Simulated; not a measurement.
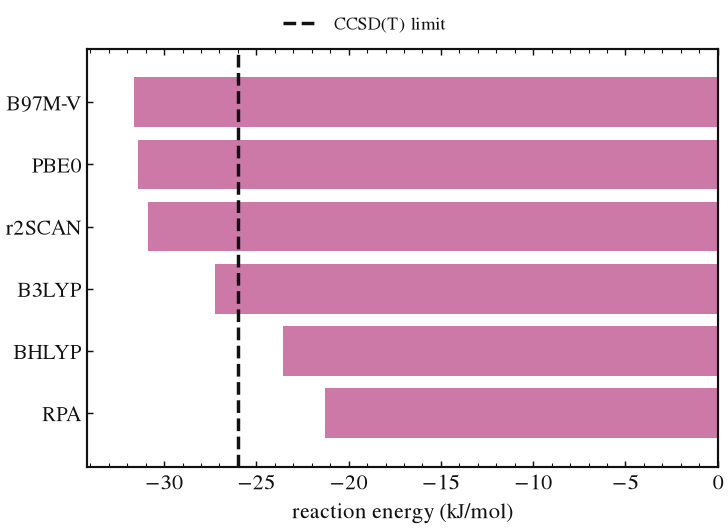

Electronic reaction energy of GeNH₃ClF ([NH2][GeH]([F])[Cl]) + H₂S (S) → GeH₂SClF ([F][GeH]([SH])[Cl]) + NH₃ (N) (SMILES in brackets) at several levels (functionals in def2-TZVPP unless a basis is named), isolated molecules at PBE0-D4 triple-zeta geometries, minima by their frequencies, no zero-point or thermal terms. The line is frozen-core CCSD(T) at the basis limit (MP2 extrapolated from triple and quadruple zeta, plus CCSD(T) less MP2 in a smaller set). RPA holds a correlation term that converges slowly with the basis, so part of the distance to the limit is basis error. No dispersion term is added to PBE0, r2SCAN, B3LYP and BHLYP.

Question: What range do the values span, the line included?

Answer: From −31.6 kJ/mol (B97M-V) to −21.3 kJ/mol (RPA).

Question: What do zero-point energy and temperature add?

Answer: Zero-point change 7.4 kJ/mol; at 298.15 K and 1 bar the CCSD(T) limit plus thermal terms gives an enthalpy of reaction of −18.0 and a free energy of −17.4 kJ/mol (harmonic PBE0-D4 modes, ideal gas).

Note: no scalar relativity up to krypton; outer-core shells are correlated without core-valence functions, which makes the correlated values less sure.
